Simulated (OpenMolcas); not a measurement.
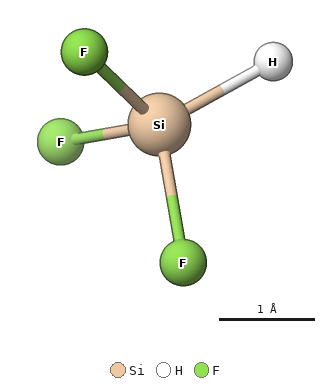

The input geometry (ball-and-stick view, seen on its broad side).

**SiHF₃: excited-state calculation (part 1 of 2)**

- system: SiHF₃, SMILES [H][Si](F)(F)F
- method: CASSCF/ANO-L-VTZP (OpenMolcas 26.06)

The geometry comes from this level: GFN2-xTB.

## What the program printed
```
--- Start Module: gateway ---

                                              &GATEWAY

                       available to each process: 1.9 GB of memory, 1 thread

++    Symmetry information:
      ---------------------

                    Character Table for C1

                             E
                    a        1  x, y, xy, Rz, z, xz, Ry, yz, Rx, I
--

++    Basis set information:
      ----------------------

      Basis set label: SI.ANO-L...5S4P2D1F.

      Electronic valence basis set:
      ------------------
      Associated Effective Charge  14.000000 au
      Associated Actual Charge     14.000000 au
      Nuclear Model: Point charge

      Shell  nPrim  nBasis  Cartesian Spherical Contaminant
         s      17       5        X
         p      12       4        X
         d       5       2                 X
         f       4       1                 X

      Basis set label: H.ANO-L...3S2P1D.

      Electronic valence basis set:
      ------------------
      Associated Effective Charge   1.000000 au
      Associated Actual Charge      1.000000 au
      Nuclear Model: Point charge

      Shell  nPrim  nBasis  Cartesian Spherical Contaminant
         s       8       3        X
         p       4       2        X
         d       3       1                 X

      Basis set label: F.ANO-L...4S3P2D1F.

      Electronic valence basis set:
      ------------------
      Associated Effective Charge   9.000000 au
      Associated Actual Charge      9.000000 au
      Nuclear Model: Point charge

      Shell  nPrim  nBasis  Cartesian Spherical Contaminant
         s      14       4        X
         p       9       3        X
         d       4       2                 X
         f       3       1                 X
--

++    Molecular structure info:
      -------------------------

                    ************************************************
                    **** Cartesian Coordinates / bohr, angstrom ****
                    ************************************************

     Center  Label                x              y              z                     x              y              z
        1      SI1              0.000643      -0.001568       0.169508              0.000340      -0.000830       0.089700
        2      H2               0.024604      -0.035168       2.866450              0.013020      -0.018610       1.516860
        3      F3               2.735643       0.020541      -1.028824              1.447640       0.010870      -0.544430
        4      F4              -1.387172       2.381131      -0.976025             -0.734060       1.260040      -0.516490
        5      F5              -1.373718      -2.364917      -1.031110             -0.726940      -1.251460      -0.545640

                    ***************************************
                    *    InterNuclear Distances / bohr    *
                    ***************************************

               1 SI1           2 H2            3 F3            4 F4            5 F5
    1 SI1      0.000000
    2 H2       2.697257        0.000000
    3 F3       2.986087        4.746155        0.000000
    4 F4       2.985889        4.753548        4.751082        0.000000
    5 F5       2.985928        4.751211        4.751553        4.746386        0.000000

                    *******************************************
                    *    InterNuclear Distances / angstrom    *
                    *******************************************

               1 SI1           2 H2            3 F3            4 F4            5 F5
    1 SI1      0.000000
    2 H2       1.427327        0.000000
    3 F3       1.580169        2.511557        0.000000
    4 F4       1.580064        2.515469        2.514164        0.000000
    5 F5       1.580085        2.514233        2.514414        2.511679        0.000000

                    **************************************
                    *    Valence Bond Angles / degree    *
                    **************************************
                          Atom centers                 Phi
                      2 H2       1 SI1      3 F3       113.15
                      2 H2       1 SI1      4 F4       113.43
                      2 H2       1 SI1      5 F5       113.35
                      3 F3       1 SI1      4 F4       105.42
                      3 F3       1 SI1      5 F5       105.43
                      4 F4       1 SI1      5 F5       105.27
--

            Nuclear Potential Energy            188.62784657 au

--- Stop Module: gateway /rc=_RC_ALL_IS_WELL_ ---

--- Start Module: seward ---

                                              &SEWARD

                       available to each process: 1.9 GB of memory, 1 thread

               SEWARD will generate:
                  Multipole Moment integrals up to order  2
                  Kinetic Energy integrals
                  Nuclear Attraction integrals (point charge)
                  One-Electron Hamiltonian integrals
                  Velocity integrals
                  Orbital angular momentum around ( -0.0051   0.0072  -0.5821 )
                  Velocity quadrupole around ( -0.0051   0.0072  -0.5821 )
                  RI decomposed two-electron repulsion integrals stored Cholesky style
                   - acCD auxiliary basis
                   - CD Threshold:   1.00E-04

                   Integrals are discarded if absolute value <: 1.00E-14
                   Integral cutoff threshold is set to       <: 1.00E-16

            Nuclear Potential Energy            188.62784657 au

      Basis set specifications :
      Symmetry species         a
      Basis functions          138

--- Stop Module: seward /rc=_RC_ALL_IS_WELL_ ---
--- Module seward spent 4 seconds ---

--- Start Module: rasscf ---

                                              &RASSCF

                       available to each process: 1.9 GB of memory, 1 thread

      Header of the ONEINT file:
      --------------------------

      OrdInt status: non-squared

      Cartesian coordinates in angstrom:
      -----------------------------------------------------
      No.  Label        X            Y            Z
      -----------------------------------------------------
       1   SI1        0.00034000  -0.00083000   0.08970000
       2   H2         0.01302000  -0.01861000   1.51686000
       3   F3         1.44764000   0.01087000  -0.54443000
       4   F4        -0.73406000   1.26004000  -0.51649000
       5   F5        -0.72694000  -1.25146000  -0.54564000
      -----------------------------------------------------
      Nuclear repulsion energy =  188.62784657

++    Wave function specifications:
      -----------------------------

      Number of closed shell electrons          38
      Number of electrons in active shells       4
      Max number of holes in RAS1 space          0
      Max nr of electrons in RAS3 space          0
      Number of inactive orbitals               19
      Number of active orbitals                  5
      Number of secondary orbitals             114
      Spin quantum number                      0.0
      State symmetry                             1
--

++    Orbital specifications:
      -----------------------

      Symmetry species                           1
                                                 a
      Frozen orbitals                            0
      Inactive orbitals                         19
      Active orbitals                            5
      RAS1 orbitals                              0
      RAS2 orbitals                              5
      RAS3 orbitals                              0
      Secondary orbitals                       114
      Deleted orbitals                           0
      Number of basis functions                138
--

++    CI expansion specifications:
      ----------------------------

      Number of CSFs                            50
      Number of spin combinations               55
      Number of determinants                   100
      Number of root(s) required                 2
      Root chosen for geometry opt.              2
      CI roots used                              1     2
      weights                                0.500 0.500
      highest root included in the CI            2
      max. size of the explicit Hamiltonian     50
--

++    Optimization specifications:
      ----------------------------

      RASSCF algorithm: LK RI/DF
      Maximum number of macro iterations       200
      Maximum number of SX iterations          100
      Threshold for RASSCF energy            1.000E-08
      Threshold for max MO rotation          1.000E-01
      Threshold for max BLB element          1.000E-04
      Level shift parameter                  5.000E-01
      Make Quasi-Newton update
--

      The MO-coefficients are taken from the file:
      step1.UnaOrb
      Title:UHF natural orbitals

      Total molecular charge    0.00

      ************************************************************************************************************************
      *                                            Wave function control section                                             *
      ************************************************************************************************************************

                                         RASSCF iterations: Energy and convergence statistics
                                         ----------------------------------------------------
```

Cost: the OpenMolcas run behind this (5 atoms in its input) took 53 s of wall time on one thread of Arm Neoverse V2. The command was `pymolcas step2.inp > step2.log`. The host was shared, so the time is rough.
